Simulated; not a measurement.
**Run report: C2H6ClSi, geometry relaxation**

C2H6ClSi, multiplicity 2, computed with r2SCAN/def2-SVP, UKS.

Figures and captions count atoms from 1; the log counts them from 0 in places.

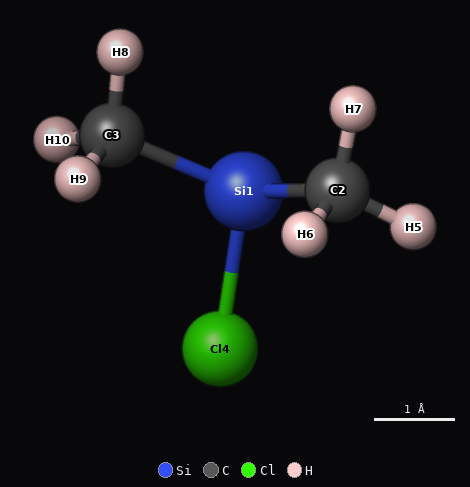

Fig. 1: The input geometry (ball-and-stick view, seen at a tilt; atoms are numbered from 1 in the order of the input). Bond lengths as drawn: Cl–Si 2.08 Å, C–H 1.09 Å and C–Si 1.86 Å.

### Input
```yaml
crystal:
  periodic: [false, false, false]
  atoms:
    - {symbol: Si, position_ang: [0.108620, 0.309060, -0.233500]}
    - {symbol: C, position_ang: [1.207070, 0.337140, 1.270020]}
    - {symbol: C, position_ang: [0.349340, -1.247580, -1.226910]}
    - {symbol: Cl, position_ang: [0.670330, 1.906760, -1.440460]}
    - {symbol: H, position_ang: [1.092710, 1.274230, 1.819320]}
    - {symbol: H, position_ang: [2.257290, 0.235130, 0.987910]}
    - {symbol: H, position_ang: [0.953250, -0.486500, 1.943870]}
    - {symbol: H, position_ang: [0.068050, -2.124680, -0.636610]}
    - {symbol: H, position_ang: [1.393020, -1.360400, -1.528500]}
    - {symbol: H, position_ang: [-0.265160, -1.233270, -2.129770]}
basis:
  gaussian: {orbitals: def2-SVP}
hamiltonian: {xc: r2scan}
relax: {}
magnetization: {spin_polarized: true, initial_magnetization: 1}
```

Hardware: 1 thread of Intel Xeon @ 2.50GHz (Skylake/Cascade Lake), 64 GiB of memory available, shared host.

Launch command:
```bash
dft run run.yaml --threads 1 --pin off --max-ram 3480MiB --events-out events.jsonl --progress --plain --runs-dir runs
```

### What the program printed
```
The last accepted step is kept in runs//last_step.txt (removed where the run ends without a failure and the disk answers)
Functional definition: r2SCAN
  name "r2SCAN"
  parameter k0 = 0.174
  parameter k1 = 0.065
  parameter a1 = 4.9479
  exchange = r2scan_x(k0 = k0, k1 = k1, a1 = a1)
  correlation = r2scan_c
1055 factors; their error is unknown
mean field evaluation 1: about -22551.9357 eV, gradient 4.5e1 eV
mean field evaluation 2: about -22543.1515 eV, gradient 5.7e1 eV
mean field evaluation 4: about -22562.1269 eV, gradient 2.4e0 eV
mean field evaluation 8: about -22562.1569 eV, gradient 3.5e-2 eV
mean field evaluation 16: about -22562.0938 eV, gradient 7.3e-5 eV
mean field -22562.09384078 eV, -829.1416555123 hartree, gradient 7.3e-5 eV, S^2 0.752286; 0 other end points of the search recorded, 0 dependent functions left out
the calculation of the forces begins
reference -22562.09385119 eV, -829.1416558946 hartree; 25, 24 occupied and 69, 70 virtual orbitals, 1055 factors
relax step   1: F+E_penalty+E_count = -22562.09384078 eV  Δ(F+E_penalty+E_count) = +0.000e0 eV  max|allowed force component| = 3.864e-1 eV/Å  Δτ_max = 0.0000 Å  (29 SCF iters, accepted)
these checks for a lower state are left out or cut short: starts, cluster_reference, orbital_swaps, neighbouring_geometries, increment
1055 factors; their error is unknown
mean field -22562.11130211 eV, -829.1422972043 hartree, gradient 1.6e-5 eV, S^2 0.752318; 0 other end points of the search recorded, 0 dependent functions left out
the calculation of the forces begins
reference -22562.11131256 eV, -829.1422975881 hartree; 25, 24 occupied and 69, 70 virtual orbitals, 1055 factors
relax step   2: F+E_penalty+E_count = -22562.11130211 eV  Δ(F+E_penalty+E_count) = -1.746e-2 eV  max|allowed force component| = 2.371e-1 eV/Å  Δτ_max = 0.0455 Å  (32 SCF iters, accepted)
these checks for a lower state are left out or cut short: starts, cluster_reference, orbital_swaps, neighbouring_geometries, increment
1055 factors; their error is unknown
mean field -22562.11442246 eV, -829.1424118748 hartree, gradient 1.1e-5 eV, S^2 0.752321; 0 other end points of the search recorded, 0 dependent functions left out
the calculation of the forces begins
reference -22562.11443291 eV, -829.1424122589 hartree; 25, 24 occupied and 69, 70 virtual orbitals, 1055 factors
relax step   3: F+E_penalty+E_count = -22562.11442246 eV  Δ(F+E_penalty+E_count) = -3.120e-3 eV  max|allowed force component| = 4.255e-2 eV/Å  Δτ_max = 0.0184 Å  (33 SCF iters, accepted)
these checks for a lower state are left out or cut short: starts, cluster_reference, orbital_swaps, neighbouring_geometries, increment
1055 factors; their error is unknown
mean field evaluation 32: about -22562.1144 eV, gradient 1.8e-1 eV
mean field -22562.11457340 eV, -829.1424174220 hartree, gradient 1.5e-5 eV, S^2 0.752321; 0 other end points of the search recorded, 0 dependent functions left out
the calculation of the forces begins
reference -22562.11458385 eV, -829.1424178061 hartree; 25, 24 occupied and 69, 70 virtual orbitals, 1055 factors
relax step   4: F+E_penalty+E_count = -22562.11457340 eV  Δ(F+E_penalty+E_count) = -1.509e-4 eV  max|allowed force component| = 1.492e-2 eV/Å  Δτ_max = 0.0044 Å  (26 SCF iters, accepted)
these checks for a lower state are left out or cut short: starts, cluster_reference, orbital_swaps, neighbouring_geometries, increment
1055 factors; their error is unknown
mean field -22562.11459450 eV, -829.1424181974 hartree, gradient 1.6e-5 eV, S^2 0.752320; 0 other end points of the search recorded, 0 dependent functions left out
the calculation of the forces begins
reference -22562.11460495 eV, -829.1424185814 hartree; 25, 24 occupied and 69, 70 virtual orbitals, 1055 factors
relax step   5: F+E_penalty+E_count = -22562.11459450 eV  Δ(F+E_penalty+E_count) = -2.110e-5 eV  max|allowed force component| = 1.905e-2 eV/Å  Δτ_max = 0.0051 Å  (26 SCF iters, accepted)
these checks for a lower state are left out or cut short: starts, cluster_reference, orbital_swaps, neighbouring_geometries, increment
1055 factors; their error is unknown
mean field -22562.11460857 eV, -829.1424187142 hartree, gradient 8.3e-5 eV, S^2 0.752320; 0 other end points of the search recorded, 0 dependent functions left out
the calculation of the forces begins
reference -22562.11461902 eV, -829.1424190983 hartree; 25, 24 occupied and 69, 70 virtual orbitals, 1055 factors
relax step   6: F+E_penalty+E_count = -22562.11460857 eV  Δ(F+E_penalty+E_count) = -1.406e-5 eV  max|allowed force component| = 2.197e-3 eV/Å  Δτ_max = 0.0004 Å  (24 SCF iters, accepted)
1055 factors; their error is unknown
mean field evaluation 64: about -22562.1146 eV, gradient 6.9e-5 eV
```

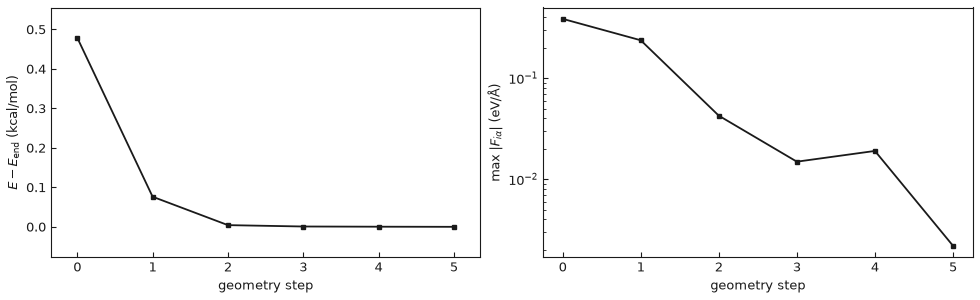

Fig. 2: Progress of the relaxation, step by step (the first geometry is step 0 here and step 1 in the log).

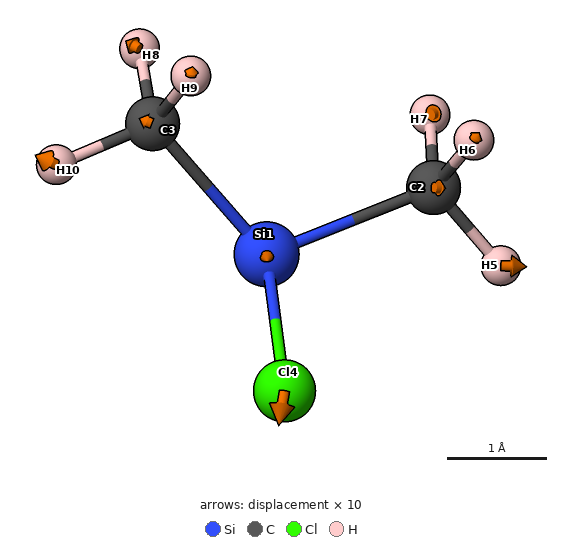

Fig. 3: The starting structure with the displacements as orange arrows, magnified 10 times (ball-and-stick view, seen at a tilt). The two geometries are laid on each other by the best rigid fit. The largest move after the best rigid fit is that of Cl4, 0.038 Å. Largest moves by element: Cl 0.038 Å, H 0.028 Å, C 0.016 Å, Si 0.011 Å. Among the contacts that change: Si1–Cl4 2.080 → 2.097 Å, Si1–C2 1.862 → 1.879 Å, C2–H5 1.092 → 1.100 Å. Over 5 geometry steps the energy falls by 0.48 kcal/mol. The largest force component goes from 0.39 to 0.0022 eV/Å. (Atoms are counted from 1 in the order of the input.)

```
mean field -22562.11460857 eV, -829.1424187142 hartree, gradient 8.3e-5 eV, S^2 0.752320; 1 other end points of the search recorded, 0 dependent functions left out
the calculation of the forces begins
reference -22562.11461902 eV, -829.1424190983 hartree; 25, 24 occupied and 69, 70 virtual orbitals, 1055 factors
Total energy: -22562.11461902 eV, -829.1424190983 hartree
Atom 0 at     0.111479     0.317969    -0.240118 Å, force     0.001489    -0.001783     0.000636 eV/Å
Atom 1 at     1.208896     0.341403     1.284922 Å, force    -0.002023     0.000140    -0.001872 eV/Å
Atom 2 at     0.342794    -1.258609    -1.235865 Å, force    -0.000903     0.002197     0.001402 eV/Å
Atom 3 at     0.656036     1.938149    -1.455578 Å, force     0.000272     0.000647    -0.000524 eV/Å
Atom 4 at     1.106148     1.285681     1.840668 Å, force     0.000550    -0.000299     0.000519 eV/Å
Atom 5 at     2.267270     0.230961     0.990218 Å, force    -0.000313    -0.000103    -0.000194 eV/Å
Atom 6 at     0.949910    -0.488763     1.962005 Å, force     0.000542     0.000163     0.000430 eV/Å
Atom 7 at     0.056379    -2.139838    -0.639129 Å, force     0.000207    -0.000443    -0.000536 eV/Å
Atom 8 at     1.401656    -1.367964    -1.529216 Å, force    -0.000144     0.000188     0.000301 eV/Å
Atom 9 at    -0.266049    -1.249099    -2.152538 Å, force     0.000323    -0.000706    -0.000164 eV/Å
Dipole moment:     0.056213    -0.388090     0.227012 e Å
```

### Trajectory as extended XYZ (Å, eV, eV/Å), 6 frames, from step=1 to step=6
```
10
Properties=species:S:1:pos:R:3:forces:R:3 step=1 energy=-22562.09384
Si    0.1086    0.3091   -0.2335   -0.0807   0.0093   0.0219
C     1.2071    0.3371    1.2700   -0.1930   0.0007   0.1186
C     0.3493   -1.2476   -1.2269   -0.2170  -0.0435   0.0491
Cl    0.6703    1.9068   -1.4405    0.0336   0.2879  -0.1943
H     1.0927    1.2742    1.8193   -0.0068   0.2428   0.1705
H     2.2573    0.2351    0.9879    0.3661  -0.0315  -0.1510
H     0.9533   -0.4865    1.9439   -0.0584  -0.2048   0.1934
H     0.0680   -2.1247   -0.6366   -0.0778  -0.2409   0.1366
H     1.3930   -1.3604   -1.5285    0.3864   0.0064  -0.0919
H    -0.2652   -1.2333   -2.1298   -0.1523  -0.0264  -0.2529
10
Properties=species:S:1:pos:R:3:forces:R:3 step=2 energy=-22562.11130
Si    0.1344    0.3182   -0.2481   -0.2371   0.0812   0.0299
C     1.2085    0.3401    1.2848    0.0286   0.0210   0.0146
C     0.3430   -1.2589   -1.2346    0.0115  -0.0105  -0.0350
Cl    0.6603    1.9457   -1.4618    0.0388  -0.0288   0.0049
H     1.0913    1.2782    1.8442   -0.0029   0.0619   0.0262
H     2.2679    0.2415    1.0026    0.1241  -0.0101  -0.0087
H     0.9514   -0.4934    1.9553   -0.0273  -0.0558   0.0186
H     0.0627   -2.1369   -0.6337   -0.0155  -0.0340   0.0530
H     1.3935   -1.3730   -1.5428    0.1118  -0.0331  -0.0449
H    -0.2784   -1.2516   -2.1405   -0.0320   0.0082  -0.0586
10
Properties=species:S:1:pos:R:3:forces:R:3 step=3 energy=-22562.11442
Si    0.1175    0.3165   -0.2412   -0.0362   0.0425  -0.0146
C     1.2093    0.3419    1.2847    0.0263   0.0006   0.0324
C     0.3432   -1.2583   -1.2365    0.0074  -0.0343  -0.0226
Cl    0.6584    1.9386   -1.4566    0.0022  -0.0071   0.0037
H     1.1000    1.2845    1.8422    0.0001   0.0007  -0.0027
H     2.2702    0.2362    0.9973   -0.0022  -0.0011  -0.0054
H     0.9500   -0.4898    1.9597    0.0002  -0.0043   0.0026
H     0.0583   -2.1384   -0.6375    0.0002  -0.0042   0.0026
H     1.3994   -1.3720   -1.5375    0.0009   0.0046   0.0037
H    -0.2718   -1.2494   -2.1492    0.0011   0.0026   0.0003
10
Properties=species:S:1:pos:R:3:forces:R:3 step=4 energy=-22562.11457
Si    0.1136    0.3174   -0.2405   -0.0009   0.0111  -0.0067
C     1.2094    0.3419    1.2850    0.0064  -0.0015   0.0148
C     0.3430   -1.2586   -1.2365   -0.0009  -0.0149  -0.0063
Cl    0.6567    1.9383   -1.4559   -0.0004  -0.0024   0.0016
H     1.1036    1.2855    1.8414    0.0001  -0.0018  -0.0021
H     2.2691    0.2334    0.9942   -0.0059  -0.0004  -0.0050
H     0.9500   -0.4889    1.9614    0.0013   0.0017  -0.0014
H     0.0569   -2.1394   -0.6389    0.0013   0.0016  -0.0016
H     1.4007   -1.3706   -1.5335   -0.0026   0.0057   0.0046
H    -0.2686   -1.2492   -2.1514    0.0016   0.0009   0.0022
10
Properties=species:S:1:pos:R:3:forces:R:3 step=5 energy=-22562.11459
Si    0.1117    0.3180   -0.2402    0.0024  -0.0081   0.0043
C     1.2091    0.3414    1.2853   -0.0003  -0.0002  -0.0190
C     0.3428   -1.2590   -1.2361    0.0084   0.0159   0.0063
Cl    0.6561    1.9381   -1.4555    0.0015   0.0026  -0.0022
H     1.1058    1.2857    1.8407    0.0021   0.0020   0.0036
H     2.2675    0.2311    0.9900   -0.0075   0.0005   0.0052
H     0.9496   -0.4889    1.9619    0.0020  -0.0027   0.0043
H     0.0563   -2.1397   -0.6389    0.0005  -0.0055   0.0000
H     1.4019   -1.3678   -1.5294   -0.0088  -0.0020   0.0014
H    -0.2664   -1.2490   -2.1524   -0.0004  -0.0026  -0.0037
10
Properties=species:S:1:pos:R:3:forces:R:3 step=6 energy=-22562.11461
Si    0.1115    0.3180   -0.2401    0.0015  -0.0018   0.0006
C     1.2089    0.3414    1.2849   -0.0020   0.0001  -0.0019
C     0.3428   -1.2586   -1.2359   -0.0009   0.0022   0.0014
Cl    0.6560    1.9381   -1.4556    0.0003   0.0006  -0.0005
H     1.1061    1.2857    1.8407    0.0006  -0.0003   0.0005
H     2.2673    0.2310    0.9902   -0.0003  -0.0001  -0.0002
H     0.9499   -0.4888    1.9620    0.0005   0.0002   0.0004
H     0.0564   -2.1398   -0.6391    0.0002  -0.0004  -0.0005
H     1.4017   -1.3680   -1.5292   -0.0001   0.0002   0.0003
H    -0.2660   -1.2491   -2.1525    0.0003  -0.0007  -0.0002
```

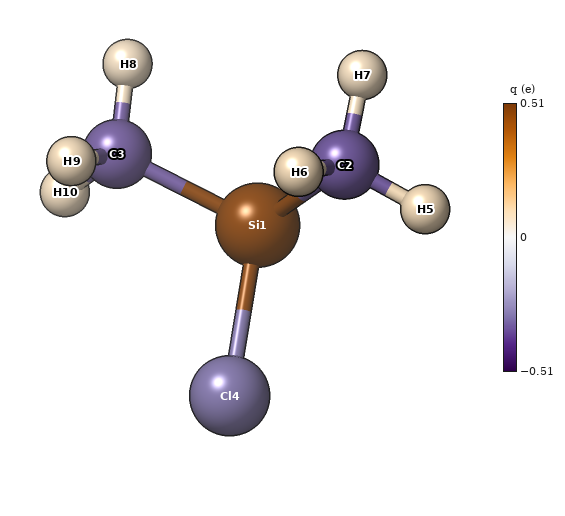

Fig. 4: Mulliken charges, as the colour of each atom (ball-and-stick view, seen at a tilt; atoms are numbered from 1 in the order of the input). By element: Si +0.49, C −0.34, Cl −0.30 and H +0.08 to +0.09 e.

### Summary

```csv
quantity,value
outcome,converged
total energy,−829.142419 hartree
basis functions,94
largest force,0.003 eV/Å
⟨S²⟩,0.752
SCF solution under orbital rotations,stable
dipole moment,2.18 D
wall time,57 s
peak memory,0.22 GiB
```
